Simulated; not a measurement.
## Electronic structure of CH₆GeO in real space

Input

```
crystal:
  periodic: [false, false, false]
  atoms:
    - {symbol: Ge, position_ang: [-1.063708, -0.852096, -0.003646]}
    - {symbol: H, position_ang: [-0.170584, -2.094028, -0.196073]}
    - {symbol: O, position_ang: [-0.105367, 0.434333, 0.766455]}
    - {symbol: C, position_ang: [1.039409, 0.892044, 0.091359]}
    - {symbol: H, position_ang: [1.779397, 0.094056, -0.059138]}
    - {symbol: H, position_ang: [-2.218163, -1.118319, 0.965601]}
    - {symbol: H, position_ang: [-1.561687, -0.352239, -1.374512]}
    - {symbol: H, position_ang: [1.502745, 1.672592, 0.699578]}
    - {symbol: H, position_ang: [0.797956, 1.323756, -0.889626]}
basis:
  gaussian: {orbitals: def2-TZVPP}
hamiltonian: {xc: pbe0, dispersion: d4}
output: {orbitals: {seedname: orbitals}}
```

Command:

```sh
dft run in.yaml --threads 4 --pin off --events-out ev --progress --plain --max-ram 9574MiB
```

The reactant side of a reaction path; geometry: PBE0-D4/def2-TZVP.

Method: RKS PBE0-D4/def2-TZVPP.

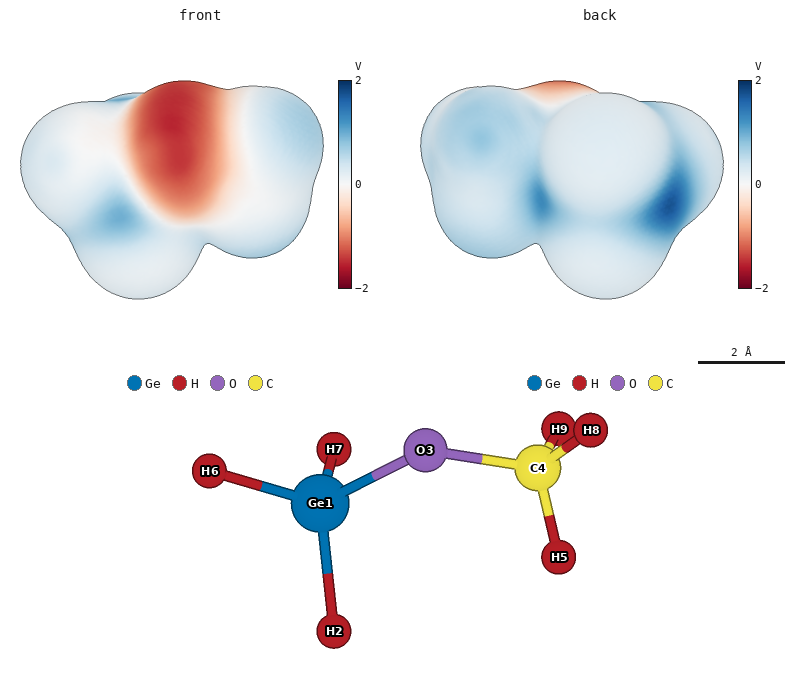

Figure 1. The molecular electrostatic potential painted on the density surface at 0.002 e/bohr³, seen from the front and from behind; red is negative and blue positive. The bare structure is drawn below in the same view.

### Which sites attract a positive test charge, and which a negative one?

A positive charge is drawn to the negative regions and a negative charge to the positive ones. The most negative region (about −1.5 V, or −35 kcal/mol for a unit charge) lies over O3, the most positive (about +1.6 V, or +37 kcal/mol for a unit charge) over Ge1. O3 is a likely acceptor of a hydrogen bond.

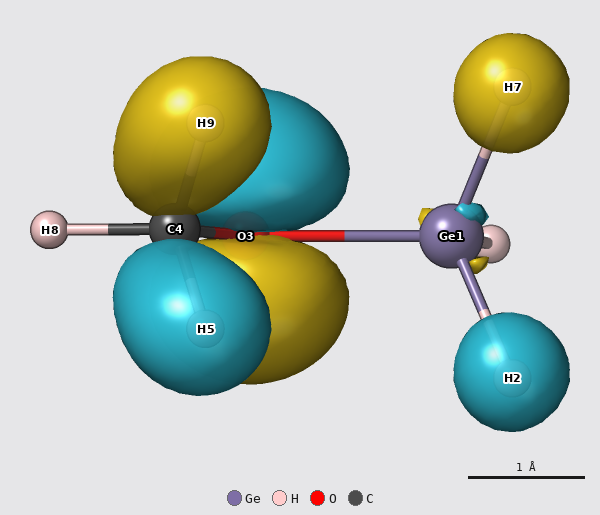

Figure 2. The HOMO at ±0.15 Å⁻³ᐟ² (yellow and cyan are the two phases), seen at an oblique angle.

### Describe this orbital and give its energy.

By Hirshfeld shares it lies mainly on O3 (about 60 %), C4 (about 10 %), Ge1 (about 10 %), H5 (about 5 %) and H9 (about 5 %). Its energy is −7.77 eV.

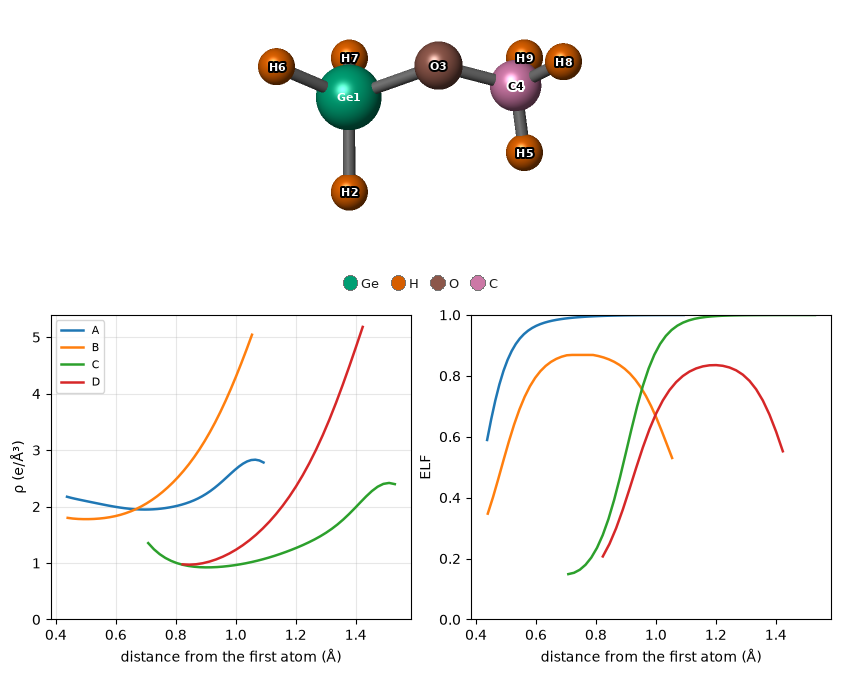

Figure 3. Electron density and electron localisation function along straight lines between neighbouring atoms. The curves leave out the atomic cores. The structure is drawn too.

### Which curve belongs to which contact (C–H, C–O, Ge–H and Ge–O)? The first atom named is at distance zero.

Curve A: C–H (1.09 Å): the density is about 2 e/Å³ at the midpoint; the ELF climbs to about 1 towards the hydrogen, as it does in any bond to H: an ordinary covalent bond to hydrogen. Curve B: C–O (1.41 Å): ρ is about 2.1 e/Å³ halfway, with its minimum of 1.8 e/Å³ about 0.5 Å from C; the ELF peaks at about 0.85 between the atoms (a polar covalent bond). Curve C: Ge–H (1.53 Å): ρ at the midpoint is about 1.1 e/Å³; the ELF climbs to about 1 towards the hydrogen. Curve D: Ge–O (1.78 Å): ρ at the midpoint is about 1 e/Å³; the ELF peaks at about 0.85 in the valence shell of O, 0.6 Å from its nucleus, and is about 0.35 at the midpoint.

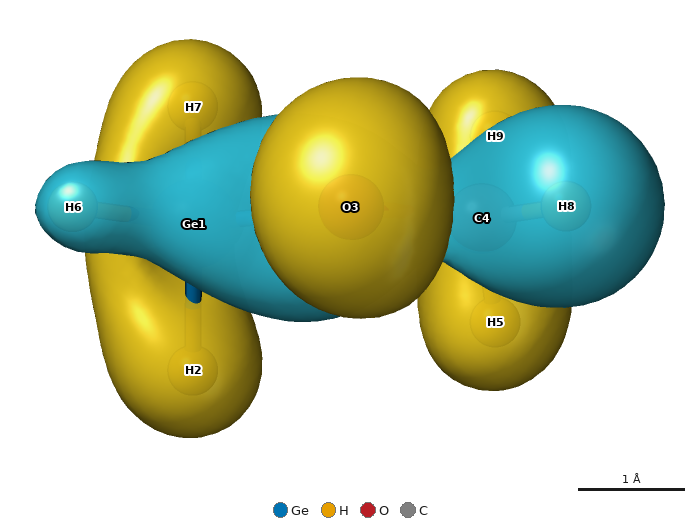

Figure 4. The HOMO−1 at ±0.08 Å⁻³ᐟ² (yellow and cyan are the two phases), seen at a tilt.

### Where does this orbital lie, and at what energy?

By Hirshfeld shares it lies mainly on O3 (about 50 %), C4 (about 15 %), Ge1 (about 10 %) and H8 (about 10 %). Its energy is −8.59 eV.

Time and hardware: the PBE0-D4/def2-TZVPP run behind this (9 atoms in its input) took 0.95 s on 4 threads of Intel Xeon 6975P-C. The host was shared with other jobs. The program was a development build.
